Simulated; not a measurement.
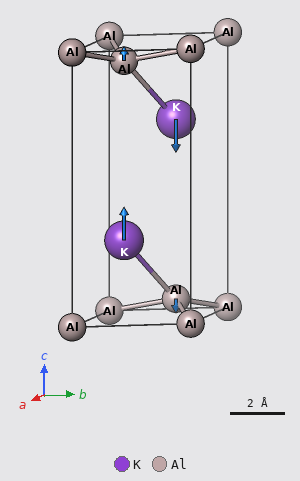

A relaxation of crystalline K₂Al₃ (a generated structure, set up in P-3m1). The starting structure is drawn; blue arrows show the displacements (the part carried along by the change of the cell is left out), magnified 20 times.

The picture is a ball-and-stick view of the cell of the calculation, seen slightly off an axis.

All numbers below come from an electronic-structure code, DFT PBE, scalar-relativistic, plane waves, PAW. (plane-wave cutoff 420 eV; k-point mesh 12 × 12 × 4; occupations gaussian; smearing width 0.1 eV; no spin polarisation; cell and atoms relaxed; force threshold 0.01 eV/Å; at most 80 steps)

Question: Describe the change and its energy.

Answer: The largest moves relative to the cell, 0.065 Å, are those of K atoms. Largest moves by element: K 0.065 Å, Al 0.029 Å. The volume changes by +0.2 %, with a = b 4.560 → 4.606 Å (+1.0 %), c 10.453 → 10.260 Å (−1.9 %). Near-neighbour distances that change, for instance: Al–K 3.615 → 3.668 Å, Al–K 3.623 → 3.591 Å, Al–Al 2.694 → 2.712 Å, Al–Al 2.870 → 2.865 Å. The space group stays P-3m1 (No. 164). Over 5 accepted moves (7 points after the start) the energy falls by 1.4 meV per atom. The largest force component goes from 0.044 to 0.0036 eV/Å. The pressure goes from 0.31 to 0.00 GPa. The line search rejected the trial step at point 4 of the run. At 1 point the geometry stayed and the basis and grid were re-selected for the new cell (energy shift of less than 0.05 meV per atom at most each time). Cost: 3.5 min on 1 thread of Intel(R) Xeon(R) Processor @ 2.50GHz (Skylake/Cascade Lake), on a shared host, peak memory 0.56 GiB.
